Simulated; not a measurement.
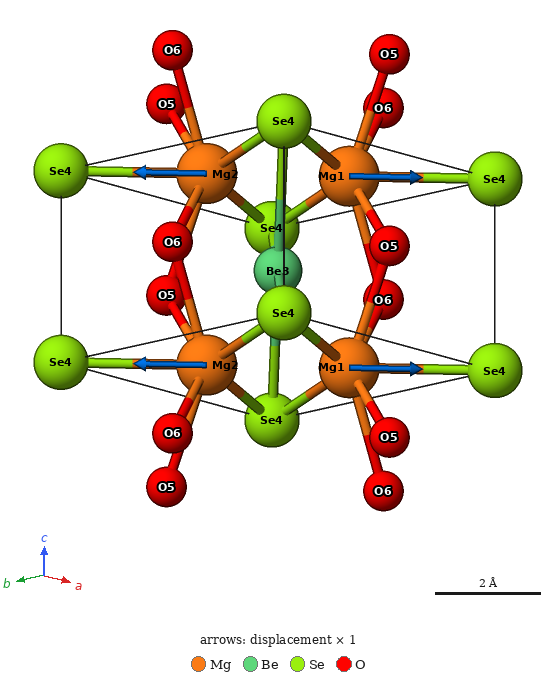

This is a relaxation of a crystal of Mg2BeSeO2 (a generated structure, set up in Cmmm) (coarse preliminary run). The starting structure is drawn; blue arrows show the displacements (the part carried along by the change of the cell is left out), at their true length.

Style: ball-and-stick. Shown: the cell of the calculation, from a free direction.

Method: DFT PBE, scalar-relativistic, plane waves, PAW. Set-up: plane-wave cutoff 420 eV; k-point mesh 4 × 4 × 4; occupations gaussian; smearing width 0.1 eV; collinear spin; cell and atoms relaxed; force threshold 0.04 eV/Å; at most 70 steps.

Q: Atoms of which element are displaced furthest, and by how much?

A: Magnesium: up to 1.43 Å, against 0.00 Å for oxygen.

Q: What did the optimiser do to the structure, and how much energy did it gain?

A: After 16 accepted moves (19 points after the start) the energy has fallen by 5.897 eV per cell of the calculation. The largest force component goes from 2.5 to 0.018 eV/Å. The pressure goes from −4.16 to −0.01 GPa. The SCF was repeated 3 times at an unchanged geometry on a basis and grid sized afresh for the cell, which shifted the energy by 0.415 eV per cell of the calculation at most. The largest moves relative to the cell, 1.43 Å, are those of Mg1 and Mg2. Mg1 goes along [1 −1 0]. O and Se and Be stay in place. Cell: a = b 4.867 → 6.737 Å (+38.4 %), c 4.037 → 2.864 Å (−29.1 %), γ 118.0° → 134.0°. Volume +10.8 %. Near-neighbour distances that change, for instance: Mg1–Mg2 2.740 → 6.926 Å, Mg1–Se4 2.856 → 4.350 Å, Se4–Se4 4.037 → 2.864 Å, Mg1–O5 2.481 → 1.979 Å. Near contacts open: Mg1–Se4 (2.86 → 4.35 Å), Mg2–Se4 (2.86 → 4.35 Å). Bond angles that change, for instance: Se4–Mg2–O5 73.2° → 100.6°, O5–Mg2–O6 60.7° → 83.4°, Mg1–O6–Mg2 71.1° → 87.3°. The space group stays Cmmm (No. 65). The program noted that the starting moments weren't kept. The run took 3.3 min on 1 thread of AMD EPYC 7R43 64-Core Processor (Zen 3) (shared host), peak memory 0.47 GiB.

Limits of the set-up: the k-point mesh may be coarse for a cell with partly filled bands.
